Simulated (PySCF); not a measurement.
**Excited-state calculation of C6H6F2**

The run: excited-state calculation of C6H6F2, SMILES FC1=C(F)CCC=C1. Method and program: TDDFT CAM-B3LYP/def2-SVPD, vertical, gas phase, core orbitals frozen in the response (PySCF 2.14.0).

The geometry comes from this level: PBE0-D3(BJ)/def2-SVP. It belongs to a series of runs on one base structure; here: constitutional isomer.

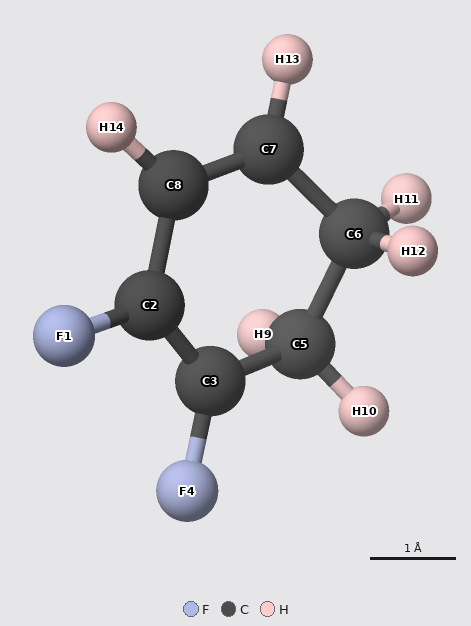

Fig. 1: The structure (ball-and-stick view, seen at a tilt; atoms are numbered from 1 in the order of the input).

The input
```
{"job": {"kind": "uv", "xc": "CAM-B3LYP", "basis": "def2-SVPD", "ip": true}, "charge": 0, "multiplicity": 1}
F      2.419653     1.472324    -0.388537
C      1.293365     0.772031    -0.259170
C      0.085146     1.346869    -0.362355
F     -0.058379     2.642627    -0.625346
C     -1.160276     0.524139    -0.315426
C     -0.972479    -0.713831     0.558325
C      0.348254    -1.390440     0.318618
C      1.418535    -0.660387    -0.033886
H     -1.431009     0.233527    -1.349784
H     -1.987107     1.145075     0.060672
H     -1.810036    -1.410900     0.409434
H     -1.008859    -0.417094     1.625913
H      0.445965    -2.462253     0.508252
H      2.412405    -1.097662    -0.155851
```

The first line tells a small driver script what to run in PySCF; the rest is the geometry in Å.

Hardware: 1 CPU thread, shared host.

Launch command:
```bash
OMP_NUM_THREADS=1 python <driver script> task.json out
```

Log
```
coarse grid: 12408 points
cycle   1  E = -431.2778531317  dE =  1.418e+00  |g| = 5.824e-01  |ddm| = 7.773e+00
cycle   2  E = -431.2646095615  dE =  1.324e-02  |g| = 7.002e-01  |ddm| = 1.579e+00
cycle   3  E = -431.3438320001  dE = -7.922e-02  |g| = 7.108e-02  |ddm| = 7.772e-01
cycle   4  E = -431.3446788482  dE = -8.468e-04  |g| = 2.818e-02  |ddm| = 1.598e-01
cycle   5  E = -431.3448686727  dE = -1.898e-04  |g| = 6.221e-03  |ddm| = 8.357e-02
cycle   6  E = -431.3448796697  dE = -1.100e-05  |g| = 1.185e-03  |ddm| = 1.627e-02
cycle   7  E = -431.3448801954  dE = -5.256e-07  |g| = 8.373e-04  |ddm| = 4.429e-03
final grid: 122688 points
cycle   8  E = -431.4184795696  dE = -3.562e-05  |g| = 4.911e-03  |ddm| = 1.114e-01
cycle   9  E = -431.4184772198  dE =  2.350e-06  |g| = 6.310e-03  |ddm| = 1.820e-02
cycle  10  E = -431.4184842109  dE = -6.991e-06  |g| = 3.219e-04  |ddm| = 8.362e-03
cycle  11  E = -431.4184842279  dE = -1.705e-08  |g| = 1.730e-04  |ddm| = 9.544e-04
cycle  12  E = -431.4184842351  dE = -7.202e-09  |g| = 2.294e-05  |ddm| = 4.825e-04
cycle  13  E = -431.4184842353  dE = -1.412e-10  |g| = 1.360e-05  |ddm| = 8.198e-05
```

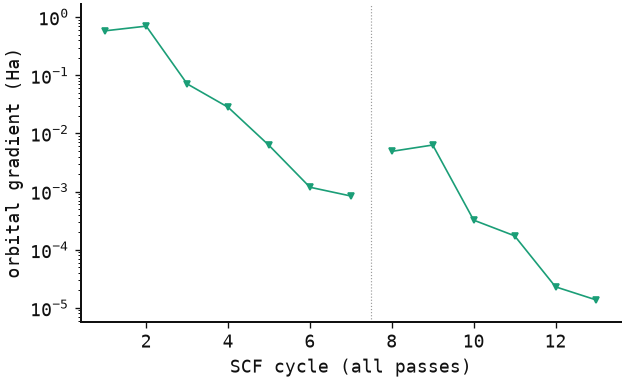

Fig. 2: Convergence of the self-consistent field: orbital gradient against the SCF cycle. The dotted line marks the change from a coarse to the final integration grid. The first 7 cycles use a coarse grid, the final grid takes over at cycle 8, and the field converges after 13 cycles in all.

```
converged SCF energy = -431.4184842353

Static polarisability (au): isotropic 69.264, principal 50.340 78.360 79.092

Singlet excitations
state   eV       nm        f      main configurations
  1   4.7781    259.5   0.12326   H->L 0.98
  2   5.9293    209.1   0.01277   H->L+1 0.51, H->L+2 0.40
  3   6.2158    199.5   0.01131   H->L+2 0.47, H->L+1 0.44
  4   6.8516    181.0   0.00435   H->L+3 0.83
  5   7.1728    172.9   0.02559   H-1->L 0.41, H->L+4 0.26, H->L+3 0.09
  6   7.2459    171.1   0.04915   H->L+4 0.67, H-1->L 0.18
  7   7.4494    166.4   0.00049   H-2->L 0.92
  8   7.5979    163.2   0.01388   H->L+5 0.75, H->L+7 0.10
  9   7.7699    159.6   0.07172   H->L+6 0.83
 10   7.9998    155.0   0.11344   H->L+7 0.50, H-3->L 0.25

Triplet excitations (Tamm-Dancoff, eV): 2.8116 4.8321 5.6778 6.0817
Vertical ionisation energy (delta-SCF) = 8.4113 eV
```

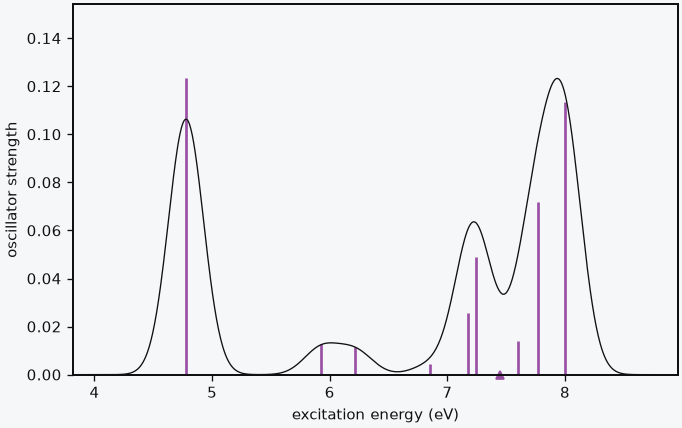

Fig. 3: Computed excitations as sticks (degenerate states added up, dark ones marked on the axis), with a Gaussian envelope of 0.35 eV full width at half maximum, scaled to the tallest. Of the 10 states the lowest lies at 4.78 eV (f = 0.123); the strongest line is at 4.78 eV, or 259 nm (f = 0.123).

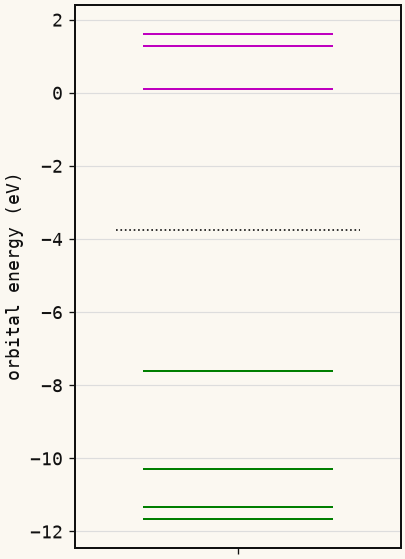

Fig. 4: Orbital energies near the frontier; the dotted line parts filled from empty levels, and levels within 0.02 eV of each other stand side by side. Highest filled −7.61 eV, lowest empty 0.10 eV, 7.71 eV apart.

Key numbers

```json
{"quantity": "outcome", "value": "converged"}
{"quantity": "total energy", "value": "−431.418484 hartree"}
{"quantity": "HOMO", "value": "−7.61 eV"}
{"quantity": "LUMO", "value": "0.10 eV"}
{"quantity": "dipole moment", "value": "3.14 D"}
{"quantity": "mean polarisability", "value": "69.26 a.u."}
{"quantity": "vertical ionisation energy", "value": "8.41 eV"}
{"quantity": "lowest singlet excitation", "value": "4.78 eV"}
{"quantity": "wall time", "value": "2.5 min"}
{"quantity": "peak memory", "value": "1 GiB"}
```

Hardware used: one thread of Arm Neoverse N1. The machine was shared with other jobs.
